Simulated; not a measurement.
```xyz
8
charge 0, multiplicity 1
O    -1.4117    1.2096   -1.6878
B    -0.5872    1.0519   -0.6763
C     0.3228    0.7701    0.3264
Al    0.6711   -1.0956    0.4013
H    -2.3516    1.1444   -1.4961
H     0.7936    1.4833    0.9899
H     1.6968   -1.7239    1.4372
H    -0.1275   -2.0240   -0.6175
```

Describe the molecule in this file.

Formula CH4AlBO. The point group is C1. Coordination: 1 O bent; 1 B linear; 1 C trigonal planar; 1 Al trigonal planar.

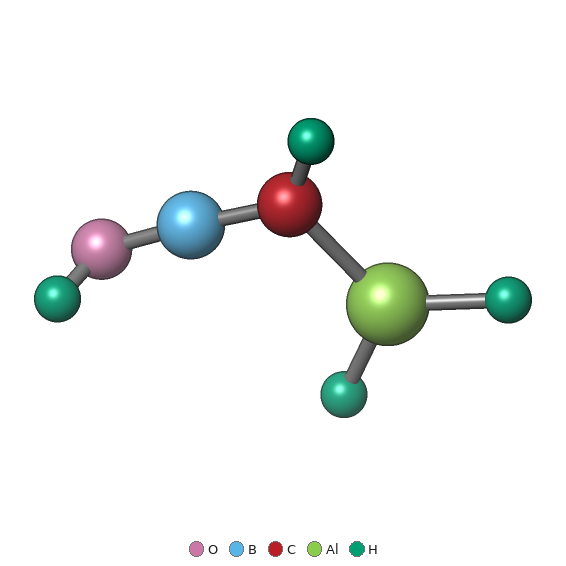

Simulated data, not a measurement (program: the program).

Cost: the r2SCAN-D4/def2-TZVPP run behind this (8 atoms in its input) took 3.7 s (wall time) on 2 threads of Arm Neoverse V1. The host was shared, so the time is rough. The program was a development build.
